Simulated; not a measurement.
CH6BF: several calculations on one system

Part 1: Relaxation

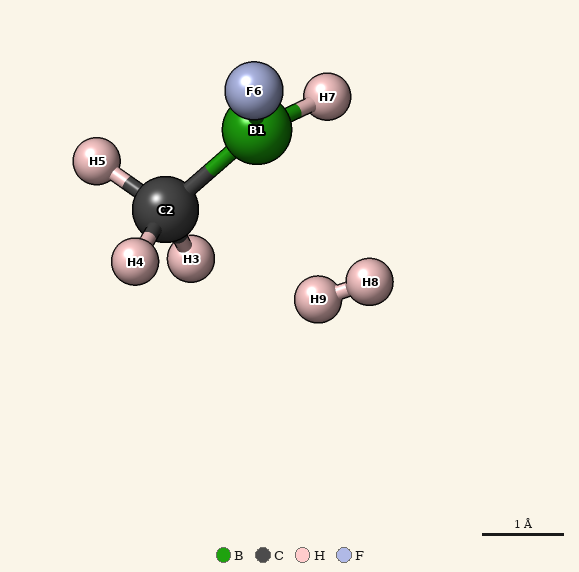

CH6BF, before the relaxation. A ball-and-stick model, seen at a tilt.

The run was meant to prepare an end point of a later path (reaction) calculation, from a guessed geometry; whether the relaxed structure still is that end point isn't judged here.

Method: RKS B3LYP/def2-TZVP.

Input file:
```yaml
crystal:
  periodic: [false, false, false]
  atoms:
    - { symbol: B, position_ang: [0.018738, 0.170664, 0.271647] }
    - { symbol: C, position_ang: [0.038905, 0.216643, 1.853969] }
    - { symbol: H, position_ang: [-0.902644, -0.112488, 2.294405] }
    - { symbol: H, position_ang: [0.86515, -0.354316, 2.28573] }
    - { symbol: H, position_ang: [0.184968, 1.259305, 2.166909] }
    - { symbol: F, position_ang: [1.166409, 0.109822, -0.402596] }
    - { symbol: H, position_ang: [-0.979771, 0.262889, -0.378252] }
    - { symbol: H, position_ang: [-0.359569, -2.192558, 0.371588] }
    - { symbol: H, position_ang: [-0.269886, -1.931962, 1.024499] }
basis:
  gaussian: { orbitals: def2-TZVP }
hamiltonian:
  xc: b3lyp
relax:
  f_tol: 0.03
  max_steps: 50
output:
  orbitals: {}
```

Run as
```bash
dft run input.yaml --threads 4 --pin off --max-ram 5120MiB --backend cpu --events-out ev --progress --plain --runs-dir out
```

**Where does the relaxation end?**

The largest move after the best rigid fit is that of H9, 2.86 Å. Largest moves by element: H 2.86 Å, C 0.80 Å, B 0.76 Å, F 0.52 Å. Among the contacts that change: H8–H9 0.709 → 0.744 Å, B1–C2 1.583 → 1.556 Å, C2–H3 1.090 → 1.097 Å. Bond angles that change, for instance: B1–C2–H3 112.6° → 109.2°, H4–C2–H5 106.4° → 109.2°, B1–C2–H5 108.3° → 110.5°. Among other motions, groups turn about B1–C2 by about 40°. After 22 accepted moves (24 points after the start) the energy has fallen by 4.61 kcal/mol. The largest force component goes from 1.3 to 0.017 eV/Å. The line search rejected the trial steps at points 6, 17 of the run, counted from 0. Cost: 26 s on 4 threads of Arm Neoverse V1, on a shared host, peak memory 0.21 GiB.

Final geometry:

```xyz
9

B     0.2320    0.8754    0.4463
C     0.2463    0.9794    1.9984
H    -0.4170    0.2124    2.4168
H     1.2362    0.8599    2.4410
H    -0.1794    1.9348    2.3228
F     1.3422    0.5675   -0.2212
H    -0.7467    1.0519   -0.2202
H    -0.9140   -4.4145   -0.1976
H    -1.0374   -4.6388    0.5015
```

The end point in the same view:

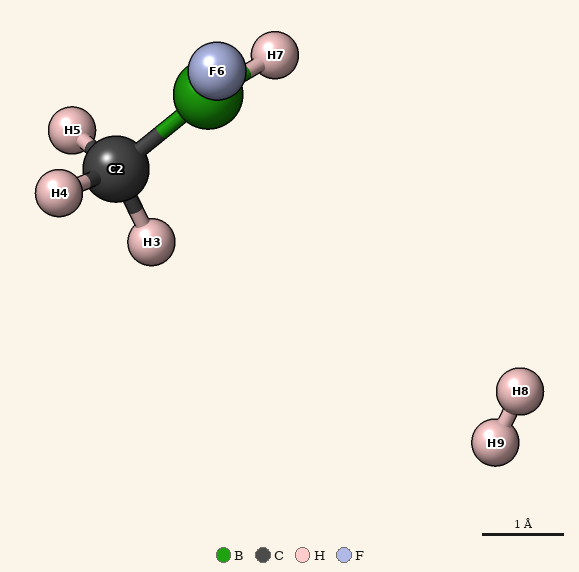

Limits of the set-up: the start holds two separate molecules, 2.3 Å apart at their closest, whose relative position is a soft coordinate and is computed without a dispersion correction.

Part 2: Relaxation

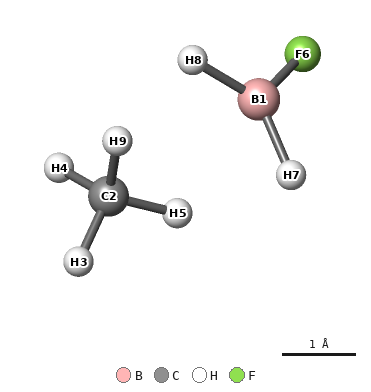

This is the input geometry for a relaxation of CH6BF. A ball-and-stick model, seen from a free direction.

The run was meant to prepare an end point of a later path (reaction) calculation, from a guessed geometry; whether the relaxed structure still is that end point isn't judged here.

Theory: RKS B3LYP/def2-TZVP.

Input file:
```yaml
crystal:
  periodic: [false, false, false]
  atoms:
    - { symbol: B, position_ang: [-0.048811, -0.374717, -0.49285] }
    - { symbol: C, position_ang: [-0.044335, -0.221754, 2.311765] }
    - { symbol: H, position_ang: [-0.997194, -0.177837, 2.839148] }
    - { symbol: H, position_ang: [0.74845, -0.504373, 3.003632] }
    - { symbol: H, position_ang: [0.182619, 0.756865, 1.891904] }
    - { symbol: F, position_ang: [1.131165, 0.144092, -0.797283] }
    - { symbol: H, position_ang: [-1.002879, 0.337426, -0.532554] }
    - { symbol: H, position_ang: [-0.104055, -1.540694, -0.261949] }
    - { symbol: H, position_ang: [-0.10266, -0.991008, 1.526087] }
basis:
  gaussian: { orbitals: def2-TZVP }
hamiltonian:
  xc: b3lyp
relax:
  f_tol: 0.03
  max_steps: 50
```

Run as
```bash
dft run input.yaml --threads 4 --pin off --max-ram 5120MiB --backend cpu --events-out ev --progress --plain --runs-dir out
```

**Predict the outcome.**

The atom that moves furthest after the best rigid fit is H8 (0.69 Å). By element the largest moves are H 0.69 Å, B 0.55 Å, F 0.46 Å, C 0.43 Å. Among the contacts that change: C2–H9 1.101 → 1.090 Å. After 7 geometry steps the energy has fallen by 3.50 kcal/mol. The largest force component goes from 0.5 to 0.027 eV/Å.

Final geometry:

```xyz
9

B    -0.0517   -0.3694   -1.0441
C    -0.0445   -0.2366    2.7390
H    -1.0017   -0.0464    3.2236
H     0.7272   -0.3685    3.4967
H     0.2153    0.6118    2.1056
F     1.1249    0.1973   -1.2501
H    -1.0068    0.3416   -0.9694
H    -0.0842   -1.5594   -0.9503
H    -0.1162   -1.1424    2.1370
```

After the run, drawn alike:

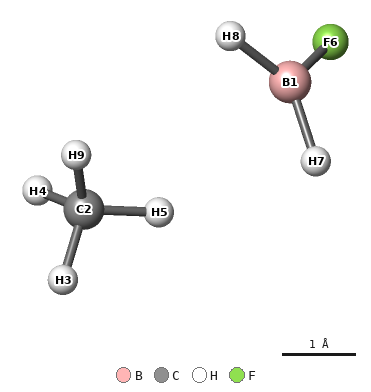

Part 3: Path

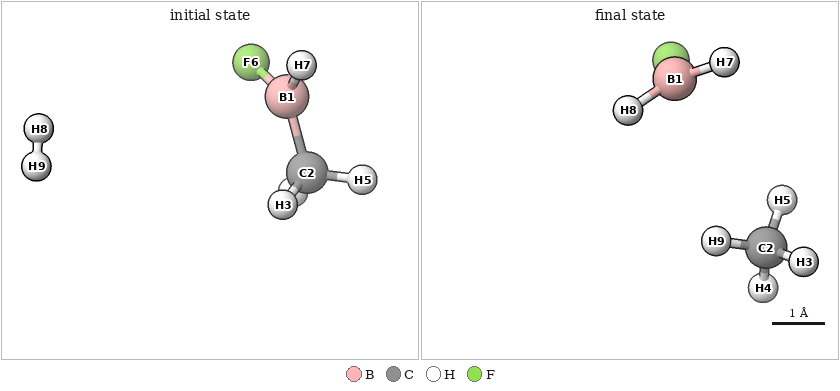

The two relaxed end points of a path for CH₆BF, made up at the start of CH$_{4}$BF and H₂. A ball-and-stick model, seen from a free direction.

All numbers below come from an electronic-structure code, RKS B3LYP/def2-TZVP.

Set-up: 5 movable images; climbing image; force threshold 0.05 eV/Å; iteration limit 60.

Start:
```xyz
9

B     0.2250    0.8738    0.4402
C     0.2422    0.9852    1.9918
H    -0.4165    0.2169    2.4153
H     1.2336    0.8726    2.4329
H    -0.1875    1.9401    2.3126
F     1.3354    0.5680   -0.2282
H    -0.7559    1.0423   -0.2250
H    -0.8965   -4.4247   -0.1760
H    -1.0173   -4.6462    0.5243
```

End:
```xyz
9

B    -0.1376   -0.5610   -1.0248
C     0.0239   -0.0814    2.7266
H    -0.9068    0.1862    3.2260
H     0.8205   -0.1702    3.4645
H     0.2852    0.6956    2.0078
F     1.0472   -0.0573   -1.3257
H    -1.0659    0.1871   -0.9818
H    -0.2040   -1.7354   -0.8194
H    -0.1002   -1.0355    2.2146
```

**What barrier does the band find between them, and by what path?**

Forward barrier 34.2 kcal/mol, backward barrier 37.8 kcal/mol, with image 4 at the top; the reaction energy is −3.6 kcal/mol. Breaking: B1–C2 (1.56 → 1.78 at the top → 3.79 Å), H8–H9 (0.74 → 1.08 at the top → 3.12 Å). Forming: B1–H8 (5.45 → 1.30 at the top → 1.19 Å), C2–H9 (5.95 → 1.46 at the top → 1.09 Å). The band is converged. At the top, the vibrational analysis gives one imaginary mode (1252i cm⁻¹), as a transition state must have.

Energies of the converged images:

| image | path (Å) | E (kcal/mol) |
| --- | --- | --- |
| 0 | 0.00 | 0.0 |
| 1 | 1.41 | 0.0 |
| 2 | 2.83 | 0.1 |
| 3 | 4.24 | 2.2 |
| 4 | 5.65 | 34.2 |
| 5 | 7.07 | -1.6 |
| 6 | 8.49 | -3.6 |

The geometry at the top of the path:

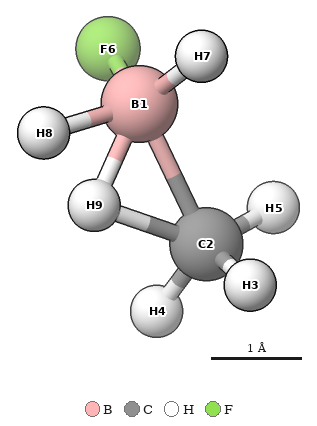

Limits of the set-up: the start holds two separate molecules, 5.3 Å apart at their closest, whose relative position is a soft coordinate and is computed without a dispersion correction.
